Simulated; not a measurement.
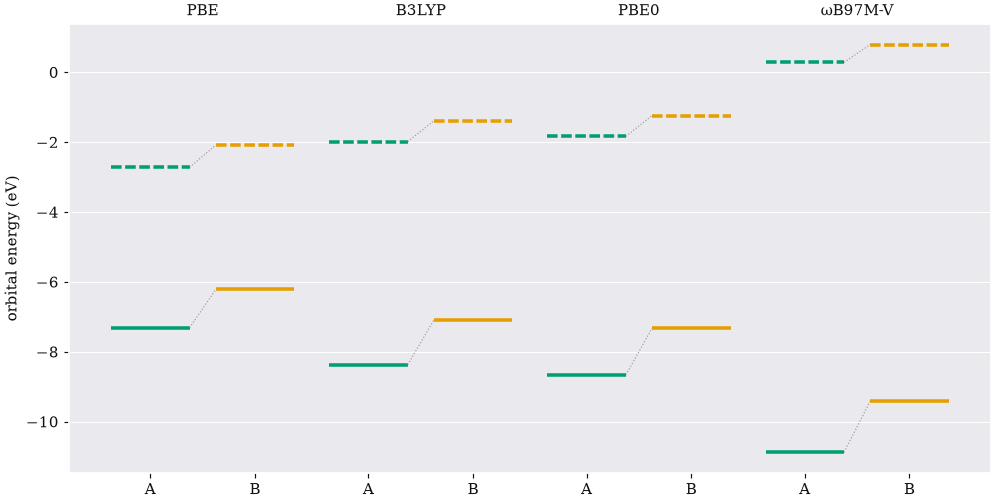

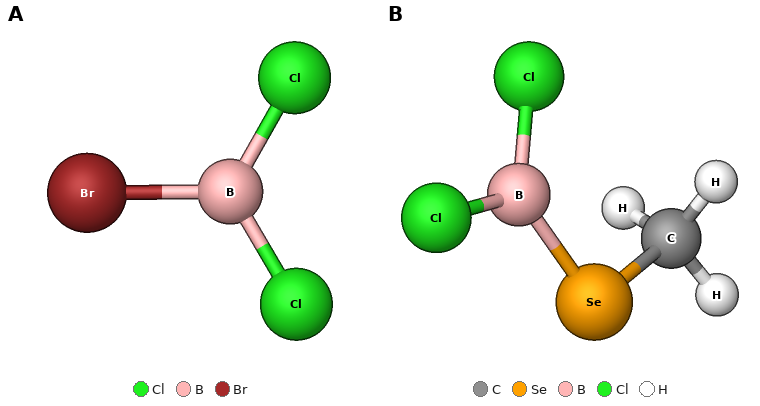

One change: A, BBrCl₂ (SMILES ClB(Cl)Br), becomes B, CH₃BCl₂Se (SMILES C[Se]B(Cl)Cl). Br on B is replaced by CH₃Se (bound through Se). HOMO (solid) and LUMO (dashed) computed in def2-TZVPP at PBE0-D4/def2-TZVP geometries, both minima by their frequencies, gas phase. Empty levels above zero depend strongly on the basis.

Question: What does the change do to HOMO and LUMO?

Answer: PBE: the HOMO rises by 1.10 eV, the LUMO rises by 0.63 eV, and the separation goes from 4.59 to 4.13 eV. B3LYP: the HOMO rises by 1.28 eV, the LUMO rises by 0.60 eV, and the separation goes from 6.38 to 5.70 eV. PBE0: the HOMO rises by 1.34 eV, the LUMO rises by 0.60 eV, and the separation goes from 6.83 to 6.09 eV. ωB97M-V: the HOMO rises by 1.46 eV, the LUMO rises by 0.51 eV, and the separation goes from 11.15 to 10.21 eV.

Question: Do the functionals agree on the effect?

Answer: They agree on the direction for both levels; the HOMO shift lies between 1.10 and 1.46 eV and the LUMO shift between 0.51 and 0.63 eV, while the separations themselves differ by up to 6.6 eV between functionals.

Note: one conformer of each flexible molecule.
